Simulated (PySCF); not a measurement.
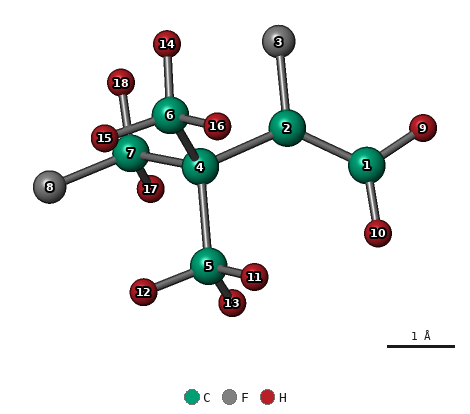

Figure 1. The input geometry (ball-and-stick view, seen at a tilt; atoms are numbered from 1 in the order of the input).

# NMR shielding calculation of C6H10F2

The run: NMR shielding calculation of C6H10F2, SMILES C=C(F)C(C)(C)CF. Method and program: GIAO PBE0/pcSseg-1 NMR shielding, non-relativistic, gas phase (PySCF 2.14.0).

The geometry comes from this level: GFN2-xTB. Figures and captions count atoms from 1; the log counts them from 0 in places.

The input
```
{"job": {"kind": "nmr", "xc": "PBE0", "basis": "pcSseg-1"}, "charge": 0, "multiplicity": 1}
C      2.125542    -0.403727     0.837039
C      1.268330    -0.270692    -0.155614
F      1.728153    -0.418138    -1.426813
C     -0.204088     0.047748    -0.117632
C     -0.738343     0.091047     1.313443
C     -0.437841     1.397492    -0.811506
C     -0.933703    -1.057563    -0.902352
F     -2.286414    -0.830525    -0.912732
H      3.160205    -0.620095     0.639551
H      1.826914    -0.300029     1.860742
H     -0.278453     0.903314     1.869706
H     -1.812880     0.254870     1.288898
H     -0.544989    -0.847129     1.828249
H     -0.023678     1.387911    -1.817388
H     -1.504684     1.596557    -0.875753
H      0.037000     2.196530    -0.247158
H     -0.780531    -2.036375    -0.435374
H     -0.609300    -1.084877    -1.946963
```

The first line tells a small driver script what to run in PySCF; the rest is the geometry in Å.

Hardware: 1 CPU thread, shared host.

Launched with:
```bash
OMP_NUM_THREADS=1 python <driver script> task.json out
```

What the program printed
```
coarse grid: 14888 points
cycle   1  E = -433.6513319264  dE =  8.654e-01  |g| = 6.794e-01  |ddm| = 3.614e+00
cycle   2  E = -433.5880003849  dE =  6.333e-02  |g| = 9.299e-01  |ddm| = 1.170e+00
cycle   3  E = -433.7350008325  dE = -1.470e-01  |g| = 1.059e-01  |ddm| = 7.545e-01
cycle   4  E = -433.7373665991  dE = -2.366e-03  |g| = 4.152e-02  |ddm| = 1.381e-01
cycle   5  E = -433.7377608388  dE = -3.942e-04  |g| = 1.172e-02  |ddm| = 4.369e-02
cycle   6  E = -433.7377872795  dE = -2.644e-05  |g| = 4.079e-03  |ddm| = 1.173e-02
cycle   7  E = -433.7377909045  dE = -3.625e-06  |g| = 8.224e-04  |ddm| = 3.541e-03
final grid: 144176 points
cycle   8  E = -433.8009502132  dE = -7.302e-05  |g| = 1.012e-02  |ddm| = 5.157e-02
cycle   9  E = -433.8009366699  dE =  1.354e-05  |g| = 1.331e-02  |ddm| = 2.078e-02
cycle  10  E = -433.8009746047  dE = -3.793e-05  |g| = 1.626e-03  |ddm| = 1.165e-02
cycle  11  E = -433.8009750320  dE = -4.273e-07  |g| = 3.079e-04  |ddm| = 1.412e-03
cycle  12  E = -433.8009750464  dE = -1.445e-08  |g| = 1.365e-04  |ddm| = 2.944e-04
cycle  13  E = -433.8009750506  dE = -4.143e-09  |g| = 3.814e-05  |ddm| = 1.466e-04
cycle  14  E = -433.8009750509  dE = -3.042e-10  |g| = 1.308e-05  |ddm| = 4.213e-05
```

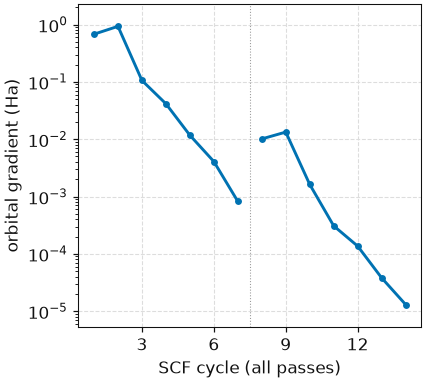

Figure 2. Convergence of the self-consistent field: orbital gradient against the SCF cycle. The dotted line marks the change from a coarse to the final integration grid. The first 7 cycles use a coarse grid, the final grid takes over at cycle 8, and the field converges after 14 cycles in all.

```
converged SCF energy = -433.8009750509

GIAO shielding tensors (ppm)
atom      isotropic    diamagn.    paramagn.     s11        s22        s33       span
  0 C       91.687     257.474    -165.787     -6.331    114.279    167.112    173.443
  1 C        4.017     254.760    -250.742   -107.179     55.211     64.020    171.198
  2 F      276.843     477.922    -201.079    174.745    283.020    372.764    198.019
  3 C      142.959     245.715    -102.756    131.959    139.691    157.227     25.269
  4 C      164.886     248.537     -83.651    147.781    160.106    186.773     38.993
  5 C      163.106     247.339     -84.233    142.980    158.382    187.956     44.976
  6 C       95.753     243.244    -147.491     64.913     84.164    138.181     73.268
  7 F      434.747     472.821     -38.073    402.073    431.170    471.000     68.926
  8 H       26.819      29.132      -2.314     24.190     24.763     31.504      7.314
  9 H       27.114      32.966      -5.851     24.442     24.690     32.211      7.769
 10 H       30.748      31.864      -1.116     27.501     28.337     36.406      8.905
 11 H       30.096      30.736      -0.640     25.729     29.129     35.431      9.702
 12 H       30.758      31.784      -1.026     27.093     27.861     37.319     10.226
 13 H       30.117      30.664      -0.547     25.628     28.412     36.312     10.683
 14 H       30.093      30.605      -0.513     25.869     28.785     35.623      9.754
 15 H       30.873      30.687       0.186     26.809     28.863     36.947     10.139
 16 H       27.312      30.068      -2.756     22.842     28.478     30.616      7.775
 17 H       26.847      30.232      -3.385     21.678     28.612     30.251      8.573
```

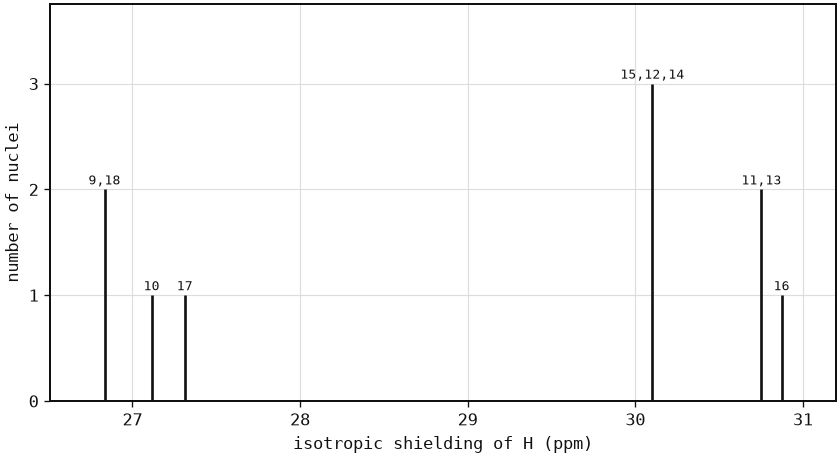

Figure 3. Isotropic shieldings of the hydrogen nuclei in this fixed geometry, labelled by atom number; shielding grows to the right, so chemical shift grows to the left. The least shielded is H9 (26.8 ppm), the most shielded H16 (30.9 ppm).

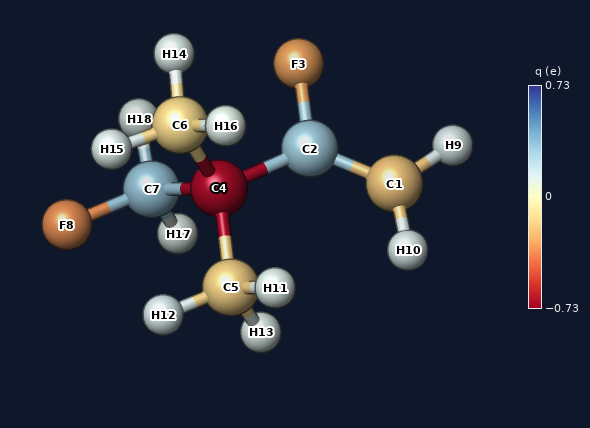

Figure 4. Mulliken charges, as the colour of each atom (ball-and-stick view, seen at a tilt; atoms are numbered from 1 in the order of the input; Mulliken charges depend strongly on the basis). By element: C −0.69 to +0.31, F −0.34 to −0.29 and H +0.10 to +0.14 e.

Key numbers

- outcome: converged
- total energy: −433.800975 hartree
- HOMO: −7.61 eV
- LUMO: 0.27 eV
- dipole moment: 1.46 D
- isotropic shielding, C: 4.0 to 164.9 ppm
- isotropic shielding, F: 276.8 to 434.7 ppm
- isotropic shielding, H: 26.8 to 30.9 ppm
- wall time: 28 s
- peak memory: 0.84 GiB

Hardware used: one thread of Arm Neoverse V2. The machine was shared with other jobs.
